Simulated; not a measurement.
# The perfect armchair MoS2 nanoribbon (N = 5, bare edges), part 2 of 3

Aim: is the armchair MoS2 nanoribbon (N = 5, bare edges) a metal or a semiconductor?

DFT PBE, plane waves, PAW; relaxation of a wire's period (the session's first sound run).

So far. Step 2 (Relaxation of atoms and period): The cell's length comes to 5.444 Å with no moment.

### 3. Bands of the perfect wire

This step: DFT PBE, plane waves, PAW; bands of a perfect wire.

At the relaxed period the bands are computed along the axis; those that cross an energy going forward count the channels that a perfect wire would open there.

Input file input.yaml:

```yaml
crystal:
  lattice:
    - [13.36, 0.0, 0.0]
    - [0.0, 10.12, 0.0]
    - [0.0, 0.0, 5.4436528396]
  atoms:
    - { symbol: Mo, position: [0.275267538, 0.5, 0.021890745] }
    - { symbol: Mo, position: [0.5, 0.5, 0.988362212] }
    - { symbol: Mo, position: [0.724732462, 0.5, 0.021890745] }
    - { symbol: S, position: [0.255151163, 0.653948983, 0.325621579] }
    - { symbol: S, position: [0.255151163, 0.346051017, 0.325621579] }
    - { symbol: S, position: [0.5, 0.64826043, 0.335155318] }
    - { symbol: S, position: [0.5, 0.35173957, 0.335155318] }
    - { symbol: S, position: [0.744848837, 0.653948983, 0.325621579] }
    - { symbol: S, position: [0.744848837, 0.346051017, 0.325621579] }
    - { symbol: Mo, position: [0.374102974, 0.5, 0.508370682] }
    - { symbol: Mo, position: [0.625897026, 0.5, 0.508370682] }
    - { symbol: S, position: [0.381336595, 0.658601234, 0.827912828] }
    - { symbol: S, position: [0.381336595, 0.341398766, 0.827912828] }
    - { symbol: S, position: [0.618663405, 0.658601234, 0.827912828] }
    - { symbol: S, position: [0.618663405, 0.341398766, 0.827912828] }
kpoints:
  mp_grid: { grid: [1, 1, 15] }
  band_path: { path: ["Γ", Z], npoints: 90 }
scf:
  occupations: { method: fermi_dirac, width: 0.05 }
hamiltonian:
  xc: pbe
output:
  dos: { e_range: [-5, 4] }
  write_potential: true
  write_density: true
  volumetric_format: npy
```

Command:

```bash
$ dft run input.yaml --threads 4 --pin off --max-ram 16384MiB --backend cpu --events-out ev --progress --plain --runs-dir out
```

Numbers of over 12 decimals in the logs are rounded to 6 here.

The log of the run:

```text
[...]
Crystal: 15 atoms, lattice volume = 735.999 Å³
Basis set: ecut = 420 eV, 14387 PW (Γ)
Bands: 80, of which v1, the nominal top of the filled ones, is band 65 counted from 1 (64 counted from 0)
Symmetry: 4 space group operations
[...]
k-points: 8 of 15 (time reversal used)
[...]
SCF iter   1: F=—  HF=-33806.329725 eV  |F-HF|=—  |Δ(HF+E_count)|=         —  Δρ=9.90e-3  dr2=9.99e-1  ethr=1.77e-3  ⟨swp⟩=8.0  Hψ=2839  notcnv=0  defer=8
[...]
SCF iter  10: F=-33806.221892 eV  HF=-33806.221892 eV  |F-HF|=1.88e-8  |Δ(HF+E_count)|=   2.42e-7  Δρ=1.87e-6  dr2=3.96e-8  ethr=7.69e-11  ⟨swp⟩=10.1  Hψ=1921  notcnv=0
SCF 1 converged in 10 iterations: F = -33806.221892 eV  dr2 = 3.96e-8
[...]
NSCF: frozen V_eff on 91 k-points
WARN: The output density's exchange-correlation potential varies sharply where the density is thin. Do not read a vacuum level from v_tot or v_xc, or from such a field of the output density. On a cell that repeats whose density bears no net charge and no dipole along the vacuum's axis use v_es (v_loc + v_h of the components); under efield.dipole_correction with no amplitude use v_es + v_field, which holds any externa [...]
SCF converged after 10 iterations
Free energy (F): -33806.221892 eV
[...]
Internal energy: -33806.215380 eV  (E = F + TS)
E sigma→0 (E₀):  -33806.218636 eV
Entropy (-TS):   -0.006512 eV (-0.434 meV/atom)
Fermi energy:    0.586558 eV
[...]
--- Band table (eV; the first three rows and the last of 8) ---
  k-point 0: bands = [... 61 lower, -0.0760, 0.1557, 0.2710, 0.3143, 0.8871, 0.9089, 0.9334, 1.0575, ... 11 higher]
  k-point 1: bands = [... 61 lower, -0.0705, 0.1587, 0.2717, 0.3034, 0.9024, 0.9175, 0.9457, 1.0596, ... 11 higher]
  k-point 2: bands = [... 61 lower, -0.0615, 0.1735, 0.2664, 0.2720, 0.8842, 0.9903, 1.0000, 1.0679, ... 11 higher]
  k-point 7: bands = [... 61 lower, -0.1168, 0.1736, 0.2887, 0.3032, 0.8638, 1.1370, 1.3586, 1.4274, ... 11 higher]
```

The job ended after 59 s (4 threads of AMD EPYC 9R14 (Zen 4), shared host; peak memory 3.2 GiB).

Reading the cycles: dr2 is the Hartree energy of the density residual (eV), the measure of convergence; HF is the Harris–Foulkes estimate of the energy, which meets the free energy F at convergence.

Numbers from this step:

```yaml
energy_at_zero_smearing: -33806.2186 eV
band_gap: 0.5236 eV
```

Electronic bands along the path, in eV, zero at the Fermi level; v1 is the highest filled band, c1 the lowest empty one:

| point | v4 | v3 | v2 | v1 | c1 | c2 | c3 | c4 |
| --- | --- | --- | --- | --- | --- | --- | --- | --- |
| Γ | -0.66 | -0.43 | -0.32 | -0.27 | 0.30 | 0.32 | 0.35 | 0.47 |
| Z | -0.70 | -0.41 | -0.30 | -0.28 | 0.28 | 0.55 | 0.78 | 0.84 |

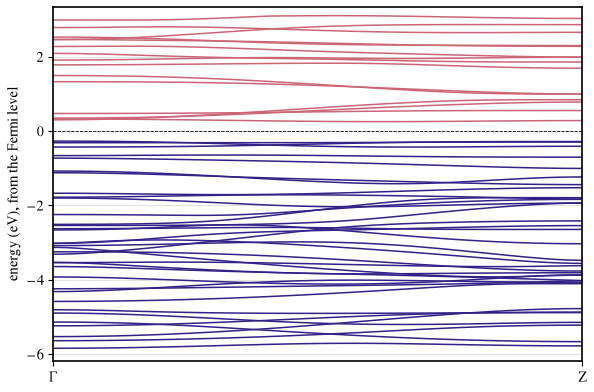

Electronic bands along the path; lines of filled and empty bands in two colours.

The gap is 0.524 eV, with spin left out.

On this path the gap is indirect, 0.52 eV, with the valence top at Γ and the conduction bottom between Γ and Z. The least direct gap is 0.55 eV.

### 4. Strain along the wire, period over the relaxed period 0.96, k-mesh 1×1×12

This step: DFT PBE, plane waves, PAW; relaxation at a fixed period.

The period is set to 0.96 times the relaxed one and the atoms relax within it: strain changes bond lengths and angles, which shifts the bands against each other. Against the first PBE run of this kind, the mesh along the wire has 12 points against 15.

The cell differs from the one that the last finished run ended in (c 5.444 → 5.226 Å).

input.yaml, as its differences from that of step 3:

```diff
@@ -4,7 +4,7 @@
     - [0.0, 10.12, 0.0]
-    - [0.0, 0.0, 5.4436528396]
+    - [0.0, 0.0, 5.225906726]
   atoms:
-    - { symbol: Mo, position: [0.275267538, 0.5, 0.021890745] }
+    - { symbol: Mo, position: [0.275267538, 0.5, 0.021890745], spin: 0.3 }
     - { symbol: Mo, position: [0.5, 0.5, 0.988362212] }
-    - { symbol: Mo, position: [0.724732462, 0.5, 0.021890745] }
+    - { symbol: Mo, position: [0.724732462, 0.5, 0.021890745], spin: 0.3 }
     - { symbol: S, position: [0.255151163, 0.653948983, 0.325621579] }
@@ -21,4 +21,6 @@
     - { symbol: S, position: [0.618663405, 0.341398766, 0.827912828] }
+magnetization:
+  spin_polarized: true
 kpoints:
-  mp_grid: { grid: [1, 1, 15] }
+  mp_grid: { grid: [1, 1, 12] }
   band_path: { path: ["Γ", Z], npoints: 90 }
@@ -28,6 +30,6 @@
   xc: pbe
+relax:
+  max_steps: 40
+  f_tol: 0.02
 output:
-  dos: { e_range: [-5, 4] }
-  write_potential: true
-  write_density: true
-  volumetric_format: npy
+  stress: true
```

The log of the run:

```text
Warning: output.stress: scf.convergence.dr2_threshold = 1e-7 eV (the SCF's general default) is looser than the 1.5e-9 eV advised for a printed stress (1e-10 eV for each atom of the cell: 15). What an SCF threshold leaves in a stress goes as its square root, and in the free energy as the threshold itself, and one threshold admits the most on a small cell: [figures from the program's tests cut] Every solve of this run  [...]
[...]
Crystal: 15 atoms, lattice volume = 706.559 Å³
Basis set: ecut = 420 eV, 13813 PW (Γ), exchange–correlation on 180×144×72 points (8 copies of the dense FFT grid, shifted against one another)
Bands: 81, of which v1, the nominal top of the filled ones, is band 65 counted from 1 (64 counted from 0)
Symmetry: 4 space group operations
[...]
k-points: 7 of 12 (time reversal used)
[...]
Starting moments: Σ|m| = 0.6 μB on 2 of 15 sites
[...]
SCF iter   1: F=—  HF=-33814.157118 eV  |F-HF|=—  |Δ(HF+E_count)|=         —  Δρ=2.81e-2 (↑2.81e-2 ↓2.69e-2)  dr2=3.40e1  dr2_m=1.43e-2  M=0.021 μB ∫|m|=0.468 μB  β_m=0.30  ethr=3.10e-3  ⟨swp⟩=7.8  Hψ=5191  notcnv=0
[...]
SCF iter  14: F=-33805.872885 eV  HF=-33805.872885 eV  |F-HF|=2.72e-8  |Δ(HF+E_count)|=   2.60e-8  Δρ=1.15e-6 (↑1.15e-6 ↓6.88e-7)  dr2=4.13e-8  dr2_m=1.38e-9  M=0.000 μB ∫|m|=0.000 μB  ethr=8.98e-10  ⟨swp⟩=2.5  Hψ=2255  notcnv=0
[...]
SCF 1 converged in 14 iterations: F = -33805.872885 eV  dr2 = 4.13e-8
[...]
relax step   1: F+E_penalty+E_count = -33805.87288510 eV  Δ(F+E_penalty+E_count) = +0.000e0 eV  max|allowed force component| = 1.082e0 eV/Å  Δτ_max = 0.0000 Å  (14 SCF iters, dr2 threshold 1.00e-5 eV, accepted)
[...]
SCF iter  10: F=-33806.023182 eV  HF=-33806.023197 eV  |F-HF|=1.51e-5  |Δ(HF+E_count)|=   1.15e-5  Δρ=1.39e-5 (↑1.39e-5 ↓1.36e-5)  dr2=1.63e-5  dr2_m=3.23e-10  M=-0.000 μB ∫|m|=0.000 μB  ethr=3.99e-9  ⟨swp⟩=1.1  Hψ=3695  notcnv=0
[...]
SCF 2 converged in 10 iterations: F = -33806.023182 eV  dr2 = 1.63e-5
[...]
relax step   2: F+E_penalty+E_count = -33806.02318235 eV  Δ(F+E_penalty+E_count) = -1.503e-1 eV  max|allowed force component| = 4.606e-1 eV/Å  Δτ_max = 0.1413 Å  (10 SCF iters, dr2 threshold 7.31e-5 eV, accepted)
SCF iter   1: F=—  HF=-33806.070031 eV  |F-HF|=—  |Δ(HF+E_count)|=         —  Δρ=1.75e-3 (↑1.75e-3 ↓1.74e-3)  dr2=8.48e-2  dr2_m=5.75e-4  M=-0.000 μB ∫|m|=0.011 μB  β_m=0.30  ethr=1.17e-3  ⟨swp⟩=4.0  Hψ=2472  notcnv=0  defer=72
[...]
SCF iter  10: F=-33806.061338 eV  HF=-33806.061343 eV  |F-HF|=5.00e-6  |Δ(HF+E_count)|=   1.82e-6  Δρ=8.12e-6 (↑7.75e-6 ↓8.12e-6)  dr2=5.35e-6  dr2_m=3.00e-10  M=-0.000 μB ∫|m|=0.000 μB  ethr=3.29e-10  ⟨swp⟩=1.0  Hψ=3310  notcnv=0
[...]
SCF 3 converged in 10 iterations: F = -33806.061338 eV  dr2 = 5.35e-6
relax step   3: F+E_penalty+E_count = -33806.06133791 eV  Δ(F+E_penalty+E_count) = -3.816e-2 eV  max|allowed force component| = 1.829e-1 eV/Å  Δτ_max = 0.0582 Å  (10 SCF iters, dr2 threshold 1.33e-5 eV, accepted)
[...]
relax step   4: F+E_penalty+E_count = -33806.06527328 eV  Δ(F+E_penalty+E_count) = -3.935e-3 eV  max|allowed force component| = 1.023e-1 eV/Å  Δτ_max = 0.0068 Å  (7 SCF iters, dr2 threshold 5.28e-6 eV, accepted)
[...]
relax step   5: F+E_penalty+E_count = -33806.06710879 eV  Δ(F+E_penalty+E_count) = -1.836e-3 eV  max|allowed force component| = 5.001e-2 eV/Å  Δτ_max = 0.0093 Å  (7 SCF iters, dr2 threshold 1.65e-6 eV, accepted)
[...]
relax step   6: F+E_penalty+E_count = -33806.06723379 eV  Δ(F+E_penalty+E_count) = -1.250e-4 eV  max|allowed force component| = 1.992e-2 eV/Å  Δτ_max = 0.0037 Å  (6 SCF iters, dr2 threshold 5.98e-7 eV, accepted)
[...]
SCF iter   4: F=-33806.067234 eV  HF=-33806.067234 eV  |F-HF|=3.32e-8  |Δ(HF+E_count)|=   1.82e-8  Δρ=7.00e-7 (↑7.00e-7 ↓6.60e-7)  dr2=4.08e-8  dr2_m=5.05e-12  M=0.000 μB ∫|m|=0.000 μB  ethr=1.12e-11  ⟨swp⟩=1.6  Hψ=2798  notcnv=0
[...]
SCF 7 converged in 4 iterations: F = -33806.067234 eV  dr2 = 4.08e-8
relax step   7: F+E_penalty+E_count = -33806.06723417 eV  Δ(F+E_penalty+E_count) = -3.774e-7 eV  max|allowed force component| = 1.977e-2 eV/Å  Δτ_max = 0.0000 Å  (4 SCF iters, accepted)
[...]
the band table was solved once a step of the walk had ended and its energy, with any forces and stress, was formed, with the checks that follow a solve (5780 applications of the Hamiltonian). They found nothing against the state; the energy, forces and stress were not computed again (output.eigenvalues in the input reference)
[...]
SCF converged after 4 iterations
Magnetization: 0.0000 μB (65.0000 up, 65.0000 down)
Absolute magnetization: 0.0000 μB (∫|ρ↑−ρ↓|, with the PAW one-centre terms)
[...]
Per-site moments (μB) at R_I (Å): [(2.2644958596306863e-6, 0.948508), (-4.1607012826198314e-7, 0.980405), (2.2644958596881588e-6, 0.948508), (-4.4027665672088874e-7, 0.948508), (-4.4027665665979813e-7, 0.948508), (1.2405186192347648e-7, 0.980405), (1.240518619501247e-7, 0.980405), (-4.402766567009925e-7, 0.948508), (-4.40276656657122e-7, 0.948508), (-1.0841455413065965e-6, 0.970580), (-1.0841455413222576e-6, 0.970580), (-1.3849172856238685e-7, 0.970580), (-1.3849172854862656e-7, 0.970580), (-1.384917285460239e-7, 0.970580), (-1.3849172855609302e-7, 0.970580)]
Free energy (F): -33806.067234 eV
[...]
Internal energy: -33806.058931 eV  (E = F + TS)
E sigma→0 (E₀):  -33806.063083 eV
Entropy (-TS):   -0.008303 eV (-0.554 meV/atom)
Fermi energy:    0.845111 eV
[...]
--- Forces (eV/Å), atoms counted from 1 ---
  atom   1  Mo    -0.00811812     0.00000000     0.00426638
  atom   2  Mo     0.00000000     0.00000000    -0.01976054
  atom   3  Mo     0.00811812     0.00000000     0.00426638
  atom   4  S     -0.00104403    -0.00008578    -0.00056964
  atom   5  S     -0.00104403     0.00008578    -0.00056964
  atom   6  S      0.00000000     0.00082618    -0.00003793
  atom   7  S      0.00000000    -0.00082618    -0.00003793
  atom   8  S      0.00104403    -0.00008578    -0.00056964
  atom   9  S      0.00104403     0.00008578    -0.00056964
  atom  10  Mo     0.01384512     0.00000000     0.00893991
  atom  11  Mo    -0.01384512     0.00000000     0.00893991
  atom  12  S      0.00197821    -0.00088344    -0.00103904
  atom  13  S      0.00197821     0.00088344    -0.00103904
  atom  14  S     -0.00197821    -0.00088344    -0.00103904
  atom  15  S     -0.00197821     0.00088344    -0.00103904
  max |Σ_I F_I| component: 1.41e-4 eV/Å
--- Stress (GPa, compression-positive) ---
        0.008946       0.000000       0.000000
        0.000000       0.037325       0.000000
        0.000000       0.000000       1.662662
  P = ⅓ Tr σ = 0.5696 GPa (5.696 kbar)
--- Band table (eV; the first three rows and the last of 14) ---
  k-point 0 ↑: bands = [... 61 lower, 0.3335, 0.4826, 0.5735, 0.6463, 1.0718, 1.1387, 1.1597, 1.3881, ... 12 higher]
  k-point 1 ↑: bands = [... 61 lower, 0.3332, 0.4888, 0.5352, 0.6134, 1.1418, 1.1438, 1.1746, 1.3834, ... 12 higher]
  k-point 2 ↑: bands = [... 61 lower, 0.3176, 0.4184, 0.5157, 0.5494, 1.1057, 1.2790, 1.3005, 1.3803, ... 12 higher]
  k-point 6 ↓: bands = [... 61 lower, 0.1493, 0.1662, 0.3856, 0.5352, 1.1626, 1.4244, 1.5617, 1.7010, ... 12 higher]
--- Relaxed structure (7 steps of the walk, 7 accepted, 0 SCFs on fresh bases) ---
  F+E_penalty+E_count = -33806.06723417 eV   max|allowed force component| = 1.977e-2 eV/Å
  atoms:
    - { symbol: Mo, position: [0.269951, 0.500000, 0.00829663] }
    - { symbol: Mo, position: [0.5, 0.500000, 0.989142] }
    - { symbol: Mo, position: [0.730049, 0.500000, 0.00829663] }
    - { symbol: S, position: [0.249342, 0.652941, 0.329403] }
    - { symbol: S, position: [0.249342, 0.347059, 0.329403] }
    - { symbol: S, position: [0.5, 0.650967, 0.337531] }
    - { symbol: S, position: [0.5, 0.349033, 0.337531] }
    - { symbol: S, position: [0.750658, 0.652941, 0.329403] }
    - { symbol: S, position: [0.750658, 0.347059, 0.329403] }
    - { symbol: Mo, position: [0.373299, 0.500000, 0.504366] }
    - { symbol: Mo, position: [0.626701, 0.500000, 0.504366] }
    - { symbol: S, position: [0.380430, 0.659446, 0.831548] }
    - { symbol: S, position: [0.380430, 0.340554, 0.831548] }
    - { symbol: S, position: [0.619570, 0.659446, 0.831548] }
    - { symbol: S, position: [0.619570, 0.340554, 0.831548] }
```

Run time: 3 min. Hardware: 4 threads; peak memory 4.9 GiB.

Relaxation path:

| step | energy less that of the first step (eV) | largest force component (eV/Å) |
| --- | --- | --- |
| 1 | 0.0000 | 1.0817 |
| 2 | -0.1503 | 0.4606 |
| 3 | -0.1885 | 0.1829 |
| 4 | -0.1924 | 0.1023 |
| 5 | -0.1942 | 0.0500 |
| 6 | -0.1943 | 0.0199 |
| 7 | -0.1943 | 0.0198 |

The run keeps the 4 symmetry operations that it works with, so distortions that break them were not tested.

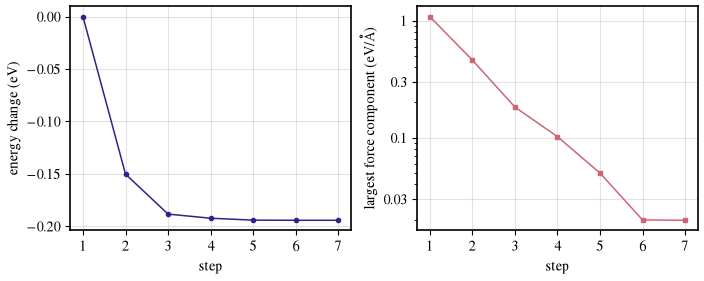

Energy and largest force along the relaxation.

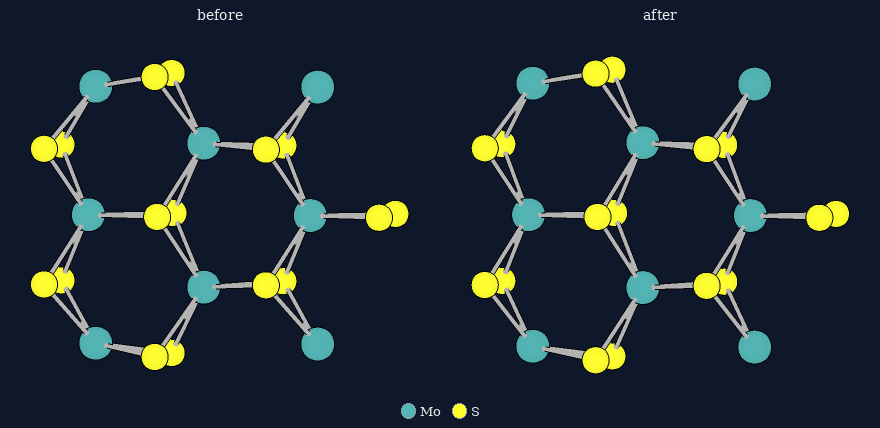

The structure before and after the relaxation, drawn at the same scale.

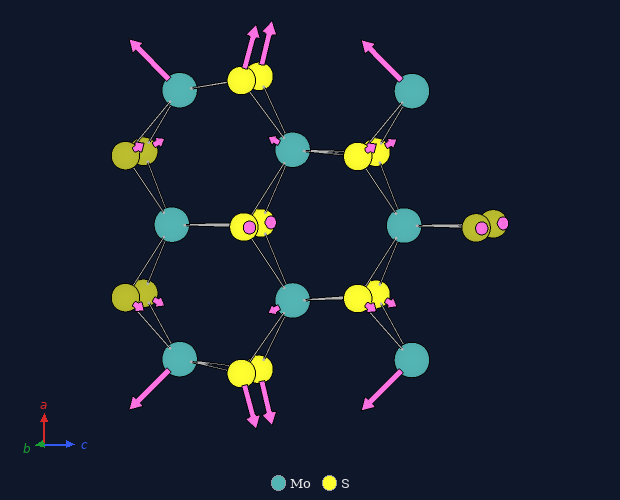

Displacements in the relaxation, exaggerated; the longest in the cell stands for 0.10 Å. Some periodic images of atoms are drawn too.

The atoms that moved most (Å):

| atom | dx | dy | dz | length |
| --- | --- | --- | --- | --- |
| Mo3 | 0.071 | 0.000 | -0.071 | 0.100 |
| Mo1 | -0.071 | 0.000 | -0.071 | 0.100 |
| S4 | -0.078 | -0.010 | 0.020 | 0.081 |
| S5 | -0.078 | 0.010 | 0.020 | 0.081 |
| S8 | 0.078 | -0.010 | 0.020 | 0.081 |
| S9 | 0.078 | 0.010 | 0.020 | 0.081 |
| S6 | 0.000 | 0.027 | 0.012 | 0.030 |
| S7 | 0.000 | -0.027 | 0.012 | 0.030 |

The relaxed structure:

```xyz
15
Lattice="13.3600 0.0000 0.0000 0.0000 10.1200 0.0000 0.0000 0.0000 5.2259" Properties=species:S:1:pos:R:3
Mo    3.6066    5.0600    0.0434
Mo    6.6800    5.0600    5.1692
Mo    9.7534    5.0600    0.0434
S     3.3312    6.6078    1.7214
S     3.3312    3.5122    1.7214
S     6.6800    6.5878    1.7639
S     6.6800    3.5322    1.7639
S    10.0288    6.6078    1.7214
S    10.0288    3.5122    1.7214
Mo    4.9873    5.0600    2.6358
Mo    8.3727    5.0600    2.6358
S     5.0825    6.6736    4.3456
S     5.0825    3.4464    4.3456
S     8.2775    6.6736    4.3456
S     8.2775    3.4464    4.3456
```

Numbers from this step:

| Item | Value |
| --- | --- |
| energy at zero smearing | -33806.0631 eV |
| band gap | 0.425 eV |

The gap is 0.425 eV, against 0.524 eV under PBE at the relaxed period, with no moment.

### 5. Strain along the wire, period over the relaxed period 0.98, k-mesh 1×1×12

The period is set to 0.98 times the relaxed one and the atoms relax within it: strain changes bond lengths and angles, which shifts the bands against each other. Against the first PBE run of this kind, the mesh along the wire has 12 points against 15.

The cell differs from the one that the last finished run ended in (c 5.226 → 5.335 Å).

input.yaml, as its differences from that of step 4:

```diff
@@ -4,3 +4,3 @@
     - [0.0, 10.12, 0.0]
-    - [0.0, 0.0, 5.225906726]
+    - [0.0, 0.0, 5.3347797828]
   atoms:
```

The log of the run:

```text
[...]
Crystal: 15 atoms, lattice volume = 721.279 Å³
Basis set: ecut = 420 eV, 14085 PW (Γ), exchange–correlation on 180×144×72 points (8 copies of the dense FFT grid, shifted against one another)
Bands: 81, of which v1, the nominal top of the filled ones, is band 65 counted from 1 (64 counted from 0)
[...]
- { symbol: S, position: [0.747587, 0.346466, 0.327308] }
    - { symbol: Mo, position: [0.373669, 0.5, 0.506585] }
    - { symbol: Mo, position: [0.626331, 0.5, 0.506585] }
    - { symbol: S, position: [0.381082, 0.659087, 0.829623] }
    - { symbol: S, position: [0.381082, 0.340913, 0.829623] }
    - { symbol: S, position: [0.618918, 0.659087, 0.829623] }
    - { symbol: S, position: [0.618918, 0.340913, 0.829623] }
[key lines of the parts left out:]
SCF converged after 9 iterations
Magnetization: 0.0000 μB (65.0000 up, 65.0000 down)
Free energy (F): -33806.182728 eV
Fermi energy:    0.708008 eV
P = ⅓ Tr σ = 0.3021 GPa (3.021 kbar)
```

Wall time 2.7 min (4 threads); peak memory 5 GiB; 11 min of CPU time.

The steps of the relaxation:

| step | energy less that of the first step (eV) | largest force component (eV/Å) |
| --- | --- | --- |
| 1 | 0.0000 | 0.5072 |
| 2 | -0.0332 | 0.2383 |
| 3 | -0.0439 | 0.0849 |
| 4 | -0.0447 | 0.0517 |
| 5 | -0.0451 | 0.0096 |

Forces are held to the 4 operations that the run works with; a distortion that breaks them can't arise in this run.

The atoms that moved most (Å):

| atom | dx | dy | dz | length |
| --- | --- | --- | --- | --- |
| Mo3 | 0.034 | 0.000 | -0.034 | 0.048 |
| Mo1 | -0.034 | 0.000 | -0.034 | 0.048 |
| S8 | 0.037 | -0.004 | 0.009 | 0.038 |
| S9 | 0.037 | 0.004 | 0.009 | 0.038 |
| S4 | -0.037 | -0.004 | 0.009 | 0.038 |
| S5 | -0.037 | 0.004 | 0.009 | 0.038 |
| S6 | 0.000 | 0.013 | 0.006 | 0.015 |
| S7 | 0.000 | -0.013 | 0.006 | 0.015 |

The relaxed structure:

```xyz
15
Lattice="13.3600 0.0000 0.0000 0.0000 10.1200 0.0000 0.0000 0.0000 5.3348" Properties=species:S:1:pos:R:3
Mo    3.6439    5.0600    0.0828
Mo    6.6800    5.0600    5.2744
Mo    9.7161    5.0600    0.0828
S     3.3722    6.6138    1.7461
S     3.3722    3.5062    1.7461
S     6.6800    6.5736    1.7943
S     6.6800    3.5464    1.7943
S     9.9878    6.6138    1.7461
S     9.9878    3.5062    1.7461
Mo    4.9922    5.0600    2.7025
Mo    8.3678    5.0600    2.7025
S     5.0913    6.6700    4.4259
S     5.0913    3.4500    4.4259
S     8.2687    6.6700    4.4259
S     8.2687    3.4500    4.4259
```

The gap is 0.496 eV, against 0.524 eV under PBE at the relaxed period, with no moment.

[end of part 2 of 3]

[Logs are printed without paths, hosts, clocks, repeated set-up lines and the standing remarks that a program may print on its own settings, such as how far it seeks lower states.]

[Hosts, paths, dates, database ids (printed as entryN), source tags and the programs' standing remarks are cut or masked in the printed files.]
